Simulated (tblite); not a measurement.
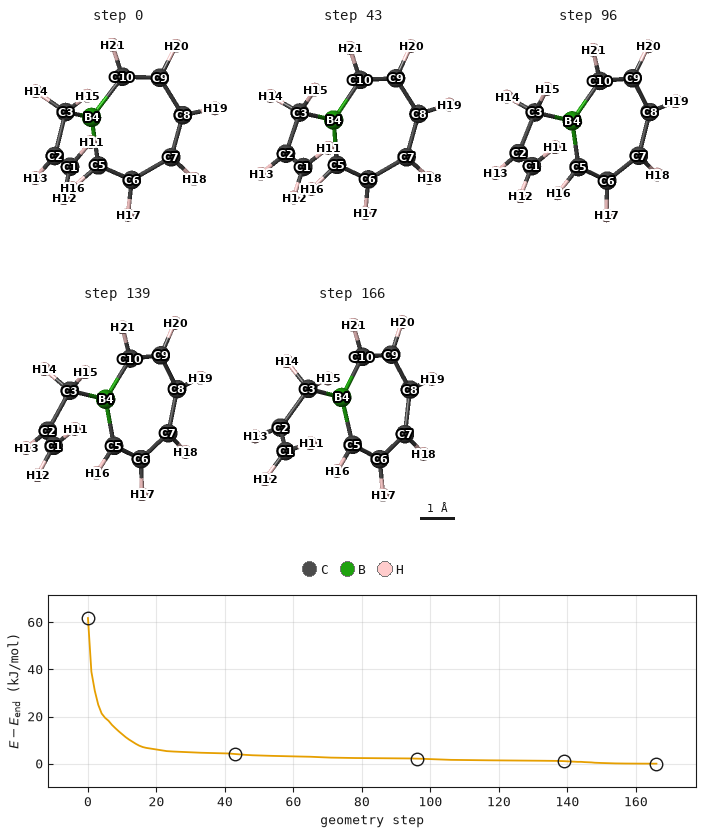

Frames of a relaxation of C$_{9}$H$_{11}$B, marked on the history of the run. Style: ball-and-stick. Shown from a free direction.

The calculation used tblite, GFN2-xTB geometry optimisation, gas phase. 

### Describe the path.

H16 moves most after the best rigid fit: 1.23 Å. By element the largest moves are H 1.23 Å, C 0.77 Å, B 0.59 Å. Some distances before and after: B4–C10 1.585 → 1.528 Å, C8–C9 1.466 → 1.415 Å, C6–C7 1.462 → 1.415 Å, B4–C5 1.570 → 1.527 Å. Among the angles between lasting bonds that change: C1–C2–C3 119.1° → 125.1°, C5–C6–H17 111.7° → 117.7°, C2–C3–B4 110.2° → 115.2°. Groups turn about C3–B4 by about 30°. The energy falls by 61.7 kJ/mol in 166 geometry steps. The run took 2.2 s on 1 thread of Arm Neoverse N1 (shared host). From step 0 to 43: H13 moves most (0.40 Å), energy −57.7 kJ/mol. From step 43 to 96: H16 moves most (0.51 Å), energy −1.91 kJ/mol. From step 96 to 139: H12 moves most (0.40 Å), energy −1.08 kJ/mol. From step 139 to 166: H atoms move most (0.47 Å), energy −1.07 kJ/mol.
